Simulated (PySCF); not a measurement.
Excited-state calculation, with input and output: C6H9NO

- system: C6H9NO
- method: TDDFT PBE0/def2-SVPD, vertical, gas phase, core orbitals frozen in the response (PySCF 2.14.0)

The geometry comes from this level: GFN2-xTB.

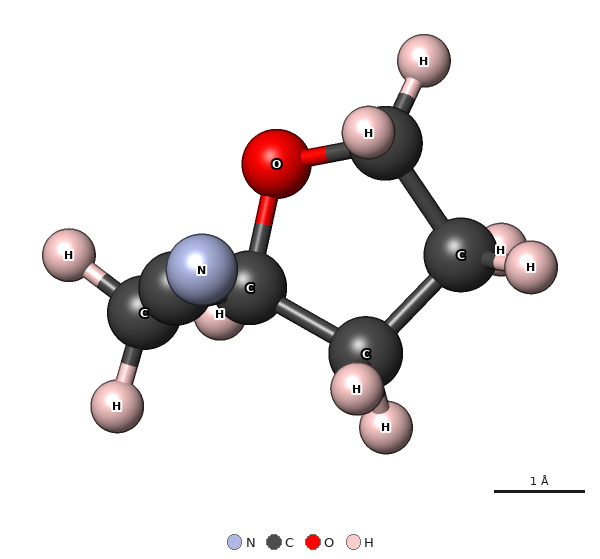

**Figure 1.** The structure as given in the input (ball-and-stick view, seen at a tilt).

Input file
```
{"job": {"kind": "uv", "xc": "PBE0", "basis": "def2-SVPD", "nstates": 6, "ntriplets": 2}, "charge": 0, "multiplicity": 1}
N      1.847628     2.295203     0.151009
C      1.865972     1.151828     0.150607
C      1.876884    -0.286860     0.133533
C      0.448749    -0.878537     0.085209
C     -0.395270    -0.304298    -1.072753
C     -1.703705     0.102200    -0.391157
C     -1.231940     0.371121     1.036403
O     -0.251918    -0.618000     1.286270
H      2.374385    -0.641930     1.039865
H      2.441080    -0.623385    -0.740321
H      0.550825    -1.969176     0.011715
H     -0.547077    -1.036448    -1.863216
H      0.096510     0.571747    -1.497943
H     -2.165093     0.973517    -0.848253
H     -2.412737    -0.726184    -0.397846
H     -2.010740     0.257354     1.790632
H     -0.790552     1.373878     1.116337
```

The first line tells a small driver script what to run in PySCF; the rest is the geometry in Å.

Hardware: 1 CPU thread, shared host.

Command:
```bash
OMP_NUM_THREADS=1 python <driver script> task.json out
```

The program's output
```
coarse grid: 14248 points
cycle   1  E = -363.1906642153  dE =  1.072e+00  |g| = 6.334e-01  |ddm| = 6.175e+00
cycle   2  E = -363.0057807674  dE =  1.849e-01  |g| = 1.142e+00  |ddm| = 2.488e+00
cycle   3  E = -363.2727331267  dE = -2.670e-01  |g| = 1.792e-01  |ddm| = 1.661e+00
cycle   4  E = -363.2787542520  dE = -6.021e-03  |g| = 7.802e-02  |ddm| = 2.628e-01
cycle   5  E = -363.2799315151  dE = -1.177e-03  |g| = 1.918e-02  |ddm| = 1.087e-01
cycle   6  E = -363.2800088442  dE = -7.733e-05  |g| = 4.722e-03  |ddm| = 3.429e-02
cycle   7  E = -363.2800136847  dE = -4.840e-06  |g| = 7.224e-04  |ddm| = 1.040e-02
final grid: 137800 points
cycle   8  E = -363.3378782885  dE = -4.619e-05  |g| = 1.113e-02  |ddm| = 1.643e-01
cycle   9  E = -363.3378531678  dE =  2.512e-05  |g| = 1.610e-02  |ddm| = 3.937e-02
cycle  10  E = -363.3379042529  dE = -5.109e-05  |g| = 1.410e-03  |ddm| = 2.232e-02
cycle  11  E = -363.3379046932  dE = -4.403e-07  |g| = 2.791e-04  |ddm| = 2.352e-03
cycle  12  E = -363.3379047069  dE = -1.370e-08  |g| = 1.343e-04  |ddm| = 7.570e-04
cycle  13  E = -363.3379047094  dE = -2.596e-09  |g| = 7.925e-05  |ddm| = 2.504e-04
cycle  14  E = -363.3379047108  dE = -1.343e-09  |g| = 1.283e-05  |ddm| = 1.086e-04
cycle  15  E = -363.3379047108  dE = -3.752e-11  |g| = 2.231e-06  |ddm| = 2.201e-05
```

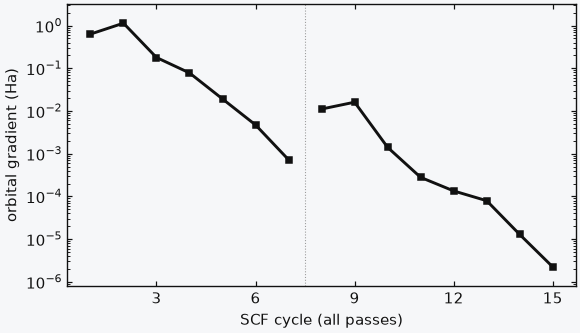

**Figure 2.** Convergence of the self-consistent field: orbital gradient against the SCF cycle. The dotted line marks the change from a coarse to the final integration grid. The first 7 cycles use a coarse grid, the final grid takes over at cycle 8, and the field converges after 15 cycles in all.

```
converged SCF energy = -363.3379047108

Static polarisability (au): isotropic 73.647, principal 66.065 76.588 78.287

Singlet excitations
state   eV       nm        f      main configurations
  1   6.7118    184.7   0.01453   H->L 0.97
  2   7.3130    169.5   0.00470   H->L+1 0.66, H->L+2 0.20
  3   7.4757    165.8   0.01053   H->L+2 0.67, H->L+1 0.25
  4   7.6490    162.1   0.01099   H->L+3 0.89
  5   7.8631    157.7   0.00253   H-1->L 0.35
  6   7.9624    155.7   0.02541   H->L+4 0.94

Triplet excitations (Tamm-Dancoff, eV): 6.2771 6.7049
```

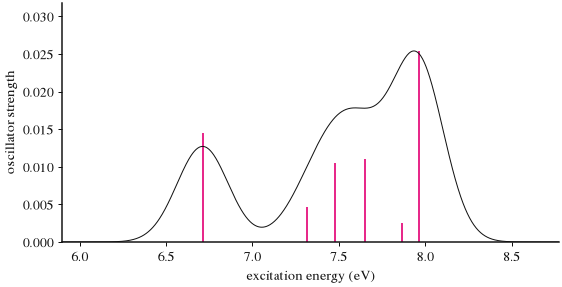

**Figure 3.** Computed excitations as sticks (degenerate states added up, dark ones marked on the axis), with a Gaussian envelope of 0.35 eV full width at half maximum, scaled to the tallest. Of the 6 states the lowest lies at 6.71 eV (f = 0.015); the strongest line is at 7.96 eV, or 156 nm (f = 0.025).

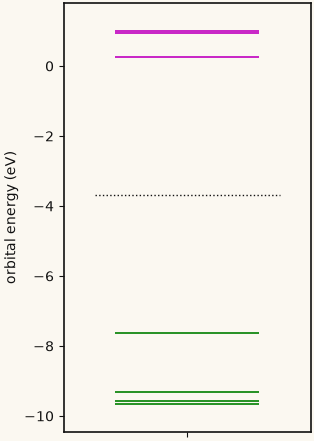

**Figure 4.** Orbital energies near the frontier; the dotted line parts filled from empty levels, and levels within 0.02 eV of each other stand side by side. Highest filled −7.63 eV, lowest empty 0.25 eV, 7.88 eV apart.

Results in brief

- outcome: converged
- total energy: −363.337905 hartree
- HOMO: −7.63 eV
- LUMO: 0.25 eV
- dipole moment: 3.57 D
- mean polarisability: 73.65 a.u.
- lowest singlet excitation: 6.71 eV
- wall time: 52 s
- peak memory: 1.1 GiB

Hardware: one thread of Arm Neoverse V2. The machine was shared with other jobs.
